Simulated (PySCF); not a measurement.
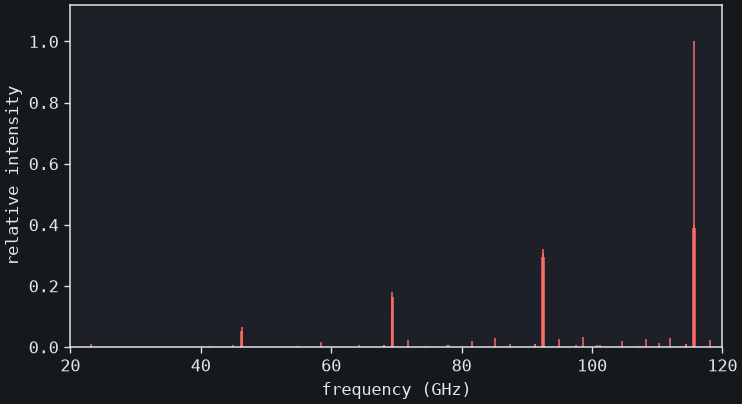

Simulated rotational absorption lines between 20 and 120 GHz at 12 K: rigid rotor with the equilibrium constants and dipole of one optimised conformer (PBE0-D3(BJ)/def2-SVP, PySCF), commonest isotopes; no centrifugal distortion, hyperfine structure, internal rotation or nuclear-spin weights; lines within 1 MHz of each other are summed.

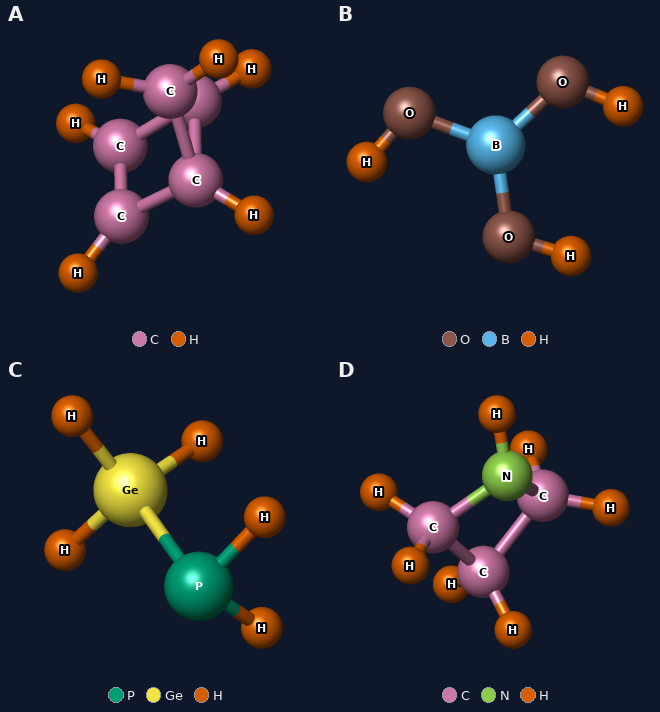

### Which molecule gives this spectrum? The candidates are drawn in the second picture.

Structure D, C₃H₇N (azetidine), SMILES C1CNC1. Rotational constants A, B, C = 11.59, 11.54, 6.691 GHz, |μa|, |μb|, |μc| = 0.27, 0.00, 1.13 D.

Caveats: coarse grid, loose stop and no frequency check, small forces are noise and the end may be a saddle.

Time and hardware: 4 timed runs behind this (PBE0-D3(BJ)/def2-SVP geometry optimisation; inputs of 7 to 11 atoms) took 8.1 to 43 s of wall time each, on one thread of Arm Neoverse V1 or Arm Neoverse V2. The hosts were shared with other jobs, which can slow a run.
